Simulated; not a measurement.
CH₆OSi: several calculations on one system

## 1. Relaxation

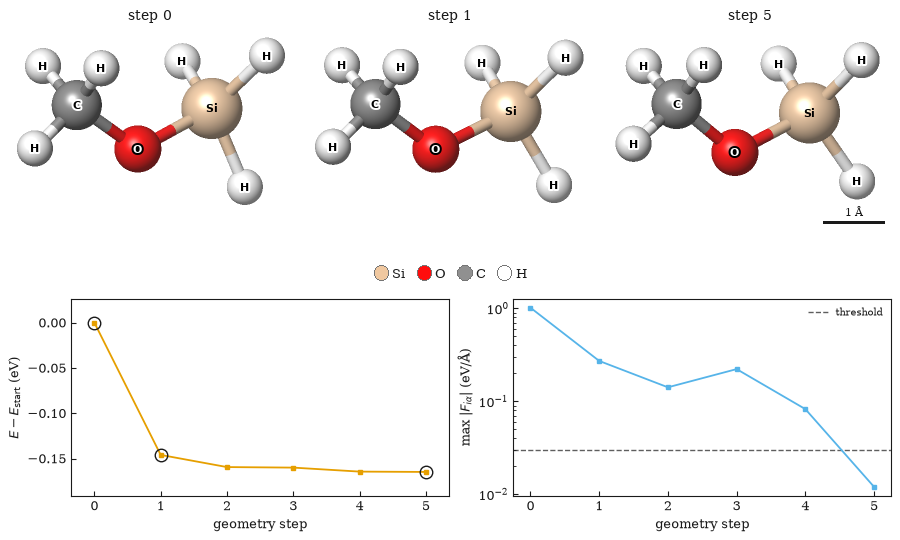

Frames of a relaxation of CH6OSi, marked on the history of the run. The picture is a ball-and-stick view, seen at a tilt.

The run was meant to prepare an end point of a later path (reaction) calculation, from a guessed geometry; whether the relaxed structure still is that end point isn't judged here.

Method: RKS B3LYP/6-31G*. (no spin polarisation; force threshold 0.03 eV/Å; at most 50 steps)

What happens along the run?

Over 5 geometry steps the energy falls by 0.165 eV. Largest force component: 1 eV/Å at the start, 0.012 eV/Å at the end. An H atom moves most after the best rigid fit: 0.28 Å. Largest moves by element: H 0.28 Å, Si 0.09 Å, O 0.08 Å, C 0.02 Å. Some distances before and after: H–Si 1.454 → 1.482 Å. Among the angles between lasting bonds that change: O–Si–H 92.2° → 106.4°, H–Si–H 114.6° → 109.8°, Si–O–C 125.2° → 122.0°. From step 0 to 1: an H atom moves most (0.20 Å), energy −0.146 eV. From step 1 to 5: an H atom moves most (0.11 Å), energy −0.019 eV.

## 2. Relaxation

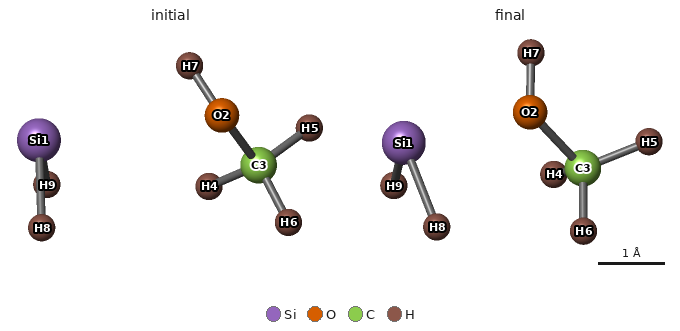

The structure of CH6OSi before (left) and after (right) a relaxation, at one scale.

A ball-and-stick model, seen at a tilt.

The run was meant to prepare an end point of a later path (reaction) calculation, from a guessed geometry; whether the relaxed structure still is that end point isn't judged here.

Level of theory: RKS B3LYP/6-31G* in the program.

Input file:
```yaml
crystal:
  periodic: [false, false, false]
  atoms:
    - { symbol: Si, position_ang: [0.000922, 0.137265, -1.081858] }
    - { symbol: O, position_ang: [0.960502, 0.271341, 1.603562] }
    - { symbol: C, position_ang: [0.10377, -0.381811, 2.547201] }
    - { symbol: H, position_ang: [-0.573397, -1.094328, 2.062606] }
    - { symbol: H, position_ang: [0.691502, -0.893463, 3.320205] }
    - { symbol: H, position_ang: [-0.486844, 0.405603, 3.020264] }
    - { symbol: H, position_ang: [1.452144, -0.417239, 1.09364] }
    - { symbol: H, position_ang: [-1.056589, 1.233022, -0.989018] }
    - { symbol: H, position_ang: [-0.96211, -0.904389, -0.497904] }
basis:
  gaussian: { orbitals: "6-31G*" }
hamiltonian:
  xc: b3lyp
relax:
  f_tol: 0.03
  max_steps: 50
output:
  orbitals: {}
```

Launched with:
```bash
dft run input.yaml --threads 1 --pin off --max-ram 2048MiB --backend cpu --events-out ev --progress --plain --runs-dir out
```

Q: What changed between the two?

A: The largest move after the best rigid fit is that of H8, 0.85 Å. Largest moves by element: H 0.85 Å, O 0.52 Å, Si 0.38 Å, C 0.25 Å. Some distances before and after: Si1–O2 2.855 → 2.048 Å, O2–C3 1.432 → 1.449 Å, O2–H7 0.988 → 0.971 Å. The energy falls by 0.566 eV in 8 accepted moves (11 points after the start). Largest force component: 1.1 eV/Å at the start, 0.016 eV/Å at the end. The line search rejected the trial steps at points 5, 8, 10 of the run, counted from 0. The run took 35 s on 1 thread of Arm Neoverse V1, on a shared host, peak memory 0.13 GiB.

Limits of the set-up: the start holds two separate molecules, 2.6 Å apart at their closest, whose relative position is a soft coordinate and is computed without a dispersion correction.

## 3. Path

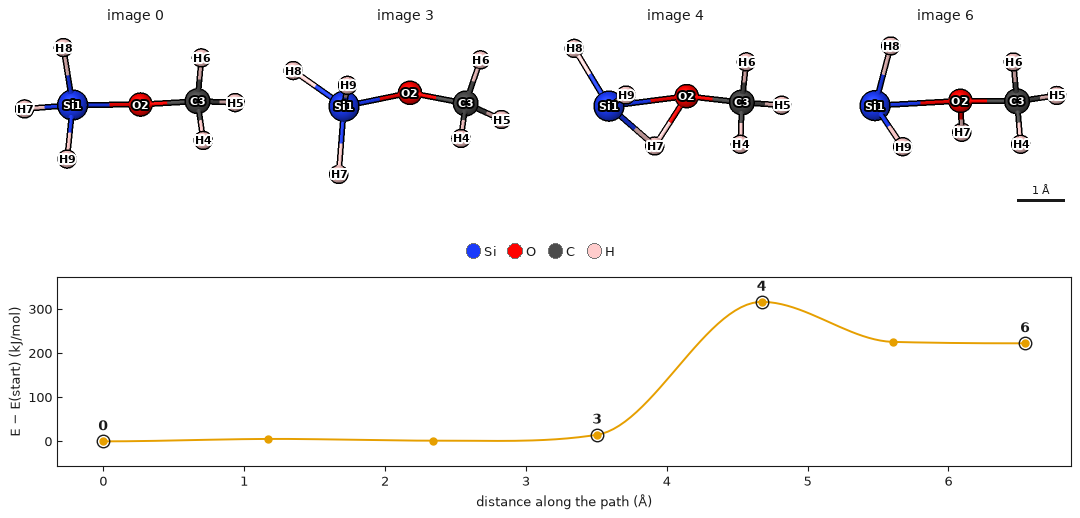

NEB run on CH$_{6}$OSi. Images are numbered from 0 (start) to 6 (end). Style: ball-and-stick. Shown from a free direction.

Theory: RKS B3LYP/6-31G*. Set-up: 5 movable images; climbing image; force threshold 0.03 eV/Å; iteration limit 60; starting path through a guess of the saddle point.

**Read off the barrier and say what moves.**

Forward barrier 316.4 kJ/mol, backward barrier 94.0 kJ/mol, with image 4 at the top; the reaction energy is +222.3 kJ/mol. The path has more than one stage, and so few images may leave a stage unresolved. Breaking: Si1–H7 (1.48 → 1.64 at the top → 2.52 Å). Forming: O2–H7 (2.52 → 1.28 at the top → 0.97 Å). The band converged in 19 iterations. The largest component of the band force went from 5.7 to 0.023 eV/Å. The climbing image converged on the top of the path. Its vibrational analysis gives one imaginary mode (1493i cm⁻¹), as a transition state must have.

Cost: 3.7 min on 1 thread of Arm Neoverse V1, with other jobs on the host, peak memory 0.12 GiB.
